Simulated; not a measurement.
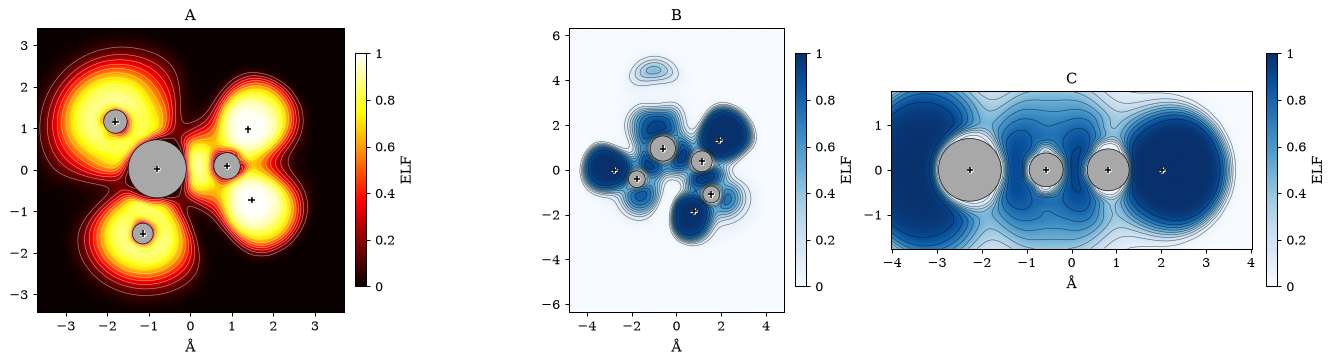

The ELF of 3 systems, each on a plane through atoms (crosses mark nuclei in the plane; grey discs cover the cores).

Computed with an electronic-structure code, isolated molecule in a Gaussian basis; Kohn-Sham density functional theory, functional PBE0.

System 1: CHBSi (SMILES B=C=[Si]), a plane that holds the molecular axis. Geometry: PBE-D3(BJ)/def2-SVP.

```yaml
atoms:
  - { symbol: C, position_ang: [0.0000, 0.0000, -0.5638] }
  - { symbol: B, position_ang: [0.0000, 0.0000, 0.8185] }
  - { symbol: Si, position_ang: [0.0000, 0.0000, -2.2674] }
  - { symbol: H, position_ang: [0.0000, 0.0000, 2.0128] }
```

System 2: C2H8BMgS (charge +1), the plane of atoms C1, B3 and H9. Geometry: PBE0-D3(BJ)/def2-SVP.

```xyz
13

C    -3.0660   -0.9193   -1.9293
C    -0.3318   -2.6116   -0.8280
B    -2.0285   -0.1389   -1.1059
Mg    0.0999    0.0670    1.6997
S    -0.4156   -0.8157   -0.5694
H    -4.0637   -0.7927   -1.4733
H    -3.1493   -0.4143   -2.9111
H    -2.8762   -1.9865   -2.0995
H    -2.1287    1.0154   -0.7694
H     0.6507   -2.9516   -0.4776
H    -1.1364   -3.1219   -0.2852
H    -0.4103   -2.7946   -1.9070
H     0.4885    0.6280    3.2173
```

System 3: FH2NOSi (SMILES N[Si](=O)F), the molecular plane. Geometry: B3LYP/6-31G*.

```yaml
atoms:
  - { symbol: F, position_ang: [1.8292, 0.2841, 1.0667] }
  - { symbol: N, position_ang: [-0.4509, -0.8524, 0.5367] }
  - { symbol: O, position_ang: [-0.3976, 1.5764, 2.1079] }
  - { symbol: Si, position_ang: [0.2615, 0.4541, 1.3197] }
  - { symbol: H, position_ang: [0.0739, -1.5548, 0.0333] }
  - { symbol: H, position_ang: [-1.4513, -0.9962, 0.5345] }
```

Question: Match each panel to its system.

Answer: Panel A is system 3, FH2NOSi: the plane holds F, N, O, Si and H. Si–O (1.52 Å): the ELF peaks at about 0.80 between the atoms, as expected for a short, strongly polar bond. Panel B is system 2, C2H8BMgS: the plane holds C, B, S and H. C–B (1.54 Å): the ELF peaks at about 0.95 between the atoms (a covalent bond). Panel C is system 1, CHBSi: the plane holds C, B, Si and H. C–B (1.38 Å): the ELF peaks at about 0.95 between the atoms (localised, covalent bonding).

Run times: 3 timed runs behind this (inputs of 4 to 13 atoms) needed 2.4 to 6 s of wall time each, on 1 to 2 threads of Arm Neoverse V1 or Arm Neoverse V2. Launch command of the longest: `dft run input.yaml --threads 1 --pin off --max-ram 2610MiB --events-out events.jsonl --progress --plain --runs-dir runs`. The hosts were shared with other jobs. The program was a development build.
